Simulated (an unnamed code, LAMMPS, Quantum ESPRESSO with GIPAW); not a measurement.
# P2Si6CaO18: predicting 29Si, 31P and 43Ca parameters site by site

The model is a phosphosilicate glass of 27 atoms, P2Si6CaO18, relaxed by DFT.

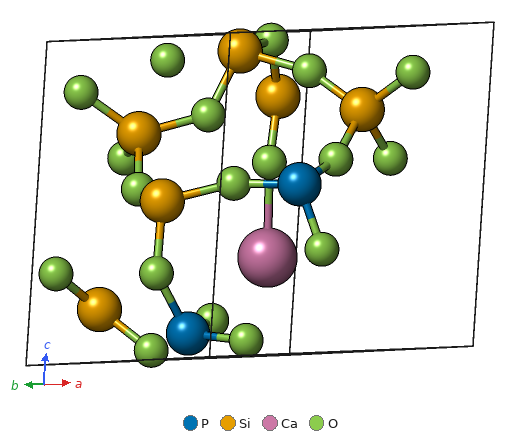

The relaxed model (phosphorus blue, silicon orange, calcium pink, oxygen green). Bonds to atoms that aren't drawn are left out.

| atom | surroundings | further | mean bond (Å) | bridge angle (°) |
| --- | --- | --- | --- | --- |
| P1 | Q3 | next 3 Si | 1.558 | 133 |
| P2 | Q4 | next 4 Si | 1.534 | 152 |
| Si3 | Q3 | next 3 Si | 1.652 | 130 |
| Si4 | Si[5] | next 1 P, 4 Si | 1.727 | 140 |
| Si5 | Q3 | next 2 P, 1 Si | 1.647 | 141 |
| Si6 | Q4 | next 1 P, 3 Si | 1.638 | 155 |
| Si7 | Q4 | next 2 P, 2 Si | 1.627 | 150 |
| Si8 | Q4 | next 1 P, 3 Si | 1.639 | 142 |
| Ca9 | Ca[4] | - | 2.456 | - |

Estimate the calculated NMR parameters of the sites listed (PBE; shieldings by GIPAW, field gradients by a separate PAW run).

Reference lines, from the same functional and files: 31P: δ = (280.8 − σ) / 1.327, zero at 85 % H3PO4, fitted to 6 measured sites in AlPO4, BPO4, CaHPO4·2H2O, GaPO4, Li3PO4 and NH4H2PO4, with a scatter of 0.93 ppm (standard error over the points kept). Those crystals were relaxed in atoms and cell by the unnamed code on the PAW set used for this model (soft_1). The σ that goes into the line is σ_iso plus the shape term of a spherical sample, 7.3 ppm here. No line is used for 43Ca: fewer than four measured compounds were at hand. Of the shifts, some of 31P (fitted from -29.55 to 10.8 ppm) lie beyond the fitted range, where the error can exceed the scatter.

σ_iso holds no macroscopic shape term. C_Q is for 43Ca.

| atom | σ_iso (ppm) | span (ppm) | δ_iso (ppm) | C_Q (MHz) | η_Q |
| --- | --- | --- | --- | --- | --- |
| P1 | 312.1 | 232.6 | -29.2 | - | - |
| P2 | 339.7 | 29.5 | -50.0 | - | - |
| Si3 | 419.3 | 89.0 | - | - | - |
| Si4 | 465.9 | 117.2 | - | - | - |
| Si5 | 436.5 | 164.7 | - | - | - |
| Si6 | 451.4 | 134.4 | - | - | - |
| Si7 | 449.8 | 83.1 | - | - | - |
| Si8 | 433.3 | 116.2 | - | - | - |
| Ca9 | 1124 | 203 | - | -7.21 | 0.30 |

The mean 29Si shift (read from the shieldings) falls with the number of bridging anions, by 17 ppm per bridge from Q3 to Q4, the order on which Qn assignments rest, though with so few atoms angles weigh in as well. The mean 31P shift falls with the number of bridging anions, by 21 ppm per bridge from Q3 to Q4, the order on which Qn assignments rest, though with so few atoms angles weigh in as well. The shares of structural units belong to this one small cell, cooled at 20 K/ps, and are not those of a real glass; strain and the lack of motion tend to raise C_Q of tetrahedral and modifier sites. The k mesh (2×2×2, shifted) is coarse and was not converged for this cell.

Measured cost of this study's runs, whether or not they are used above (PBE, CaSi6P2O18, 27 atoms, k-mesh 2×2×2), on shared hosts:

| program | run | cutoff | hardware | wall time |
| --- | --- | --- | --- | --- |
| unnamed code | SCF and fields at the nuclei | 420 eV | 4 threads of Arm Neoverse V1 | 10 s |

Each time is that of one step. Some steps read the files of earlier runs, which need not all be listed here.

[Hosts, paths, dates, database ids (printed as entryN), source tags and the programs' standing remarks are cut or masked in the printed files.]

[Where a shifted k mesh is named, it is that of the shielding runs; field gradients and relaxations by the unnamed code can have run on the unshifted mesh.]

[This study's Quantum ESPRESSO runs used a patched development version (8.0dev).]
